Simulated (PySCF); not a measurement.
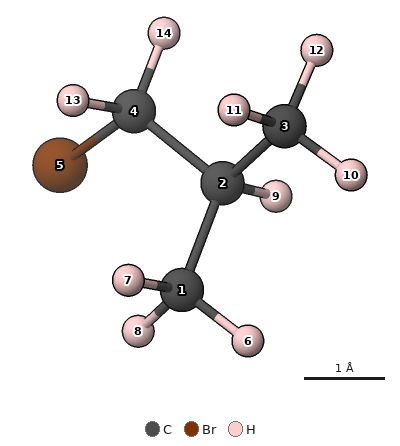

Fig. 1: The input geometry (ball-and-stick view, seen at a tilt; atoms are numbered from 1 in the order of the input). Bond lengths as drawn: Br–C 1.95 Å, C–C 1.52 to 1.53 Å and C–H 1.10 Å.

**NMR shielding calculation, with input and output: C4H9Br**

C4H9Br (gauche Isobutyl Bromide), SMILES CC(C)CBr, computed with GIAO PBE0/pcSseg-1 NMR shielding, non-relativistic, IEF-PCM dimethylsulfoxide (PySCF 2.14.0).

The geometry comes from this level: PBE0-D3(BJ)/def2-SVP. It belongs to a series of runs on one base structure; here: solvent dimethylsulfoxide. Figures and captions count atoms from 1; the log counts them from 0 in places.

The program's output:
```
coarse grid: 50304 points
cycle   1  E = -2731.1884767900  dE = -9.819e-01  |g| = 7.337e-01  |ddm| = 3.149e+00
cycle   2  E = -2731.1899405041  dE = -1.464e-03  |g| = 4.554e-01  |ddm| = 5.342e-01
cycle   3  E = -2731.2184775374  dE = -2.854e-02  |g| = 1.311e-01  |ddm| = 3.820e-01
cycle   4  E = -2731.2225063696  dE = -4.029e-03  |g| = 2.004e-02  |ddm| = 1.252e-01
cycle   5  E = -2731.2225861046  dE = -7.974e-05  |g| = 5.577e-03  |ddm| = 1.923e-02
cycle   6  E = -2731.2225936191  dE = -7.514e-06  |g| = 1.069e-03  |ddm| = 4.932e-03
final grid: 106256 points
cycle   7  E = -2731.2225938367  dE =  1.089e-07  |g| = 1.329e-03  |ddm| = 2.180e-03
cycle   8  E = -2731.2225935188  dE =  3.179e-07  |g| = 1.756e-03  |ddm| = 2.297e-03
cycle   9  E = -2731.2225942125  dE = -6.937e-07  |g| = 8.220e-05  |ddm| = 1.358e-03
cycle  10  E = -2731.2225942142  dE = -1.652e-09  |g| = 8.724e-06  |ddm| = 6.968e-05
cycle  11  E = -2731.2225942142  dE = -1.774e-11  |g| = 2.978e-06  |ddm| = 8.868e-06
```

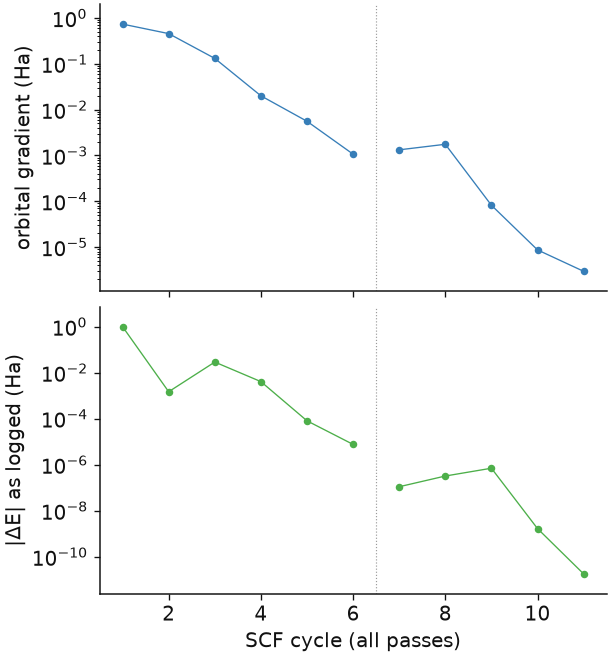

Fig. 2: Convergence of the self-consistent field: orbital gradient and size of the energy change against the SCF cycle. The dotted line marks the change from a coarse to the final integration grid. The first 6 cycles use a coarse grid, the final grid takes over at cycle 7, and the field converges after 11 cycles in all.

```
converged SCF energy = -2731.2225942142

GIAO shielding tensors (ppm)
atom      isotropic    diamagn.    paramagn.     s11        s22        s33       span
  0 C      163.821     247.386     -83.565    150.046    156.235    185.182     35.136
  1 C      149.804     244.805     -95.001    136.454    148.708    164.250     27.796
  2 C      162.245     247.202     -84.957    145.403    153.217    188.115     42.713
  3 C      132.095     246.263    -114.168     92.908    140.913    162.464     69.555
  4 Br    2418.383    3122.581    -704.198   1977.901   2246.943   3030.305   1052.403
  5 H       30.220      29.566       0.655     25.858     27.522     37.280     11.422
  6 H       30.762      29.934       0.828     27.728     27.950     36.609      8.881
  7 H       29.588      29.435       0.152     23.407     31.231     34.125     10.718
  8 H       29.678      30.962      -1.285     25.666     29.311     34.055      8.389
  9 H       30.012      29.421       0.592     25.424     27.467     37.146     11.721
 10 H       30.560      29.886       0.674     26.954     28.402     36.325      9.371
 11 H       30.148      29.455       0.693     25.382     27.971     37.090     11.708
 12 H       28.176      29.221      -1.044     21.697     28.315     34.517     12.820
 13 H       27.659      29.202      -1.543     19.809     28.713     34.455     14.645
```

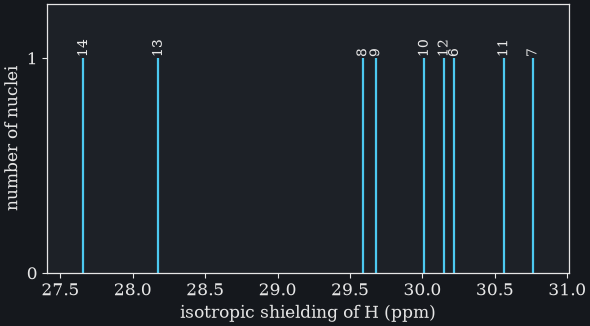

Fig. 3: Isotropic shieldings of the hydrogen nuclei in this fixed geometry, labelled by atom number; shielding grows to the right, so chemical shift grows to the left. The least shielded is H14 (27.7 ppm), the most shielded H7 (30.8 ppm).

This output came from the following input.

The input:
```
{"job": {"kind": "nmr", "xc": "PBE0", "basis": "pcSseg-1", "solvent": "dimethylsulfoxide", "pop": false}, "charge": 0, "multiplicity": 1}
C     -1.152136    -0.879323    -0.031165
C      0.100405    -0.101324     0.347588
C     -0.198594     1.385746     0.527408
C      1.212086    -0.255181    -0.678130
Br     1.873602    -2.081432    -0.831925
H     -1.930137    -0.768147     0.739041
H     -1.568206    -0.510776    -0.983820
H     -0.936731    -1.951392    -0.148021
H      0.481687    -0.495497     1.306255
H     -0.975515     1.535456     1.292410
H     -0.567092     1.832534    -0.410871
H      0.694590     1.947642     0.841615
H      0.875134     0.028621    -1.685752
H      2.089593     0.350077    -0.415342
```

The first line tells a small driver script what to run in PySCF; the rest is the geometry in Å.

Command:
```bash
OMP_NUM_THREADS=1 python <driver script> task.json out
```

Key numbers:

```json
{"quantity": "outcome", "value": "converged"}
{"quantity": "total energy", "value": "−2731.222594 hartree"}
{"quantity": "HOMO", "value": "−7.92 eV"}
{"quantity": "LUMO", "value": "0.29 eV"}
{"quantity": "dipole moment", "value": "2.84 D"}
{"quantity": "isotropic shielding, C", "value": "132.1 to 163.8 ppm"}
{"quantity": "isotropic shielding, Br", "value": "2418.4 ppm"}
{"quantity": "isotropic shielding, H", "value": "27.7 to 30.8 ppm"}
{"quantity": "hardware", "value": "1 CPU thread, shared host"}
{"quantity": "wall time", "value": "42 s"}
{"quantity": "peak memory", "value": "0.83 GiB"}
```

Remarks:

Spin–orbit coupling is left out, which matters for the heavy atoms.

Hardware used: one thread of Intel Xeon at 2.5 GHz. The machine was shared with other jobs.
